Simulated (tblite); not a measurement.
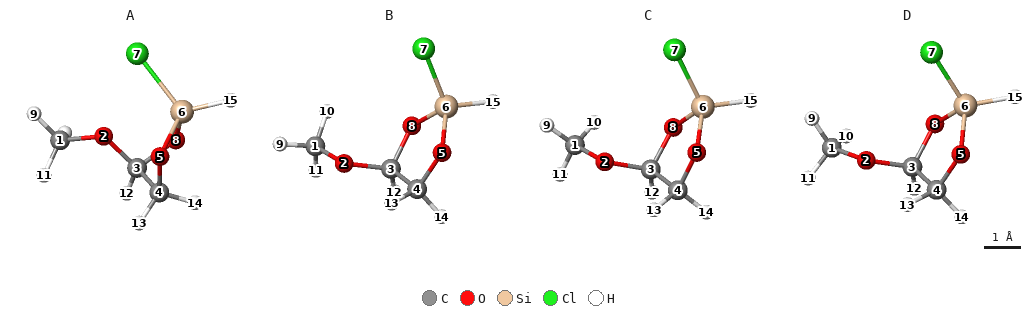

4 geometries from one relaxation of C₃H₇ClO₃Si, in shuffled order. Style: ball-and-stick. Shown at a tilt.

The calculation used GFN2-xTB geometry optimisation, gas phase in tblite 0.8.0. 

Put them in the order of the run, from the start to the converged end.

Answer. A, D, C, B. They are steps 0, 22, 67, 129, at +36.2 kcal/mol, +4.24 kcal/mol, +1.14 kcal/mol relative to the last. The atom that moves furthest after the best rigid fit is H11 (1.31 Å). Largest moves by element: H 1.31 Å, Cl 1.18 Å, O 0.95 Å, C 0.36 Å, Si 0.23 Å. Near-neighbour distances that change, for instance: O2–Si6 2.459 → 3.369 Å, Si6–O8 1.743 → 1.639 Å, O5–Si6 1.736 → 1.633 Å, Si6–Cl7 2.083 → 1.981 Å. Bond angles that change, for instance: C3–O8–Si6 96.8° → 112.3°, C4–O5–Si6 98.8° → 112.0°, C4–C3–O8 97.8° → 107.8°. Among other motions, torsion angles change about C3–C4 by about 60°, O2–C3 by about 55°, C3–O8 by about 45°. After 129 geometry steps the energy has fallen by 36.2 kcal/mol. Cost: 1.7 s on 1 thread of Arm Neoverse N1, with other jobs on the host.
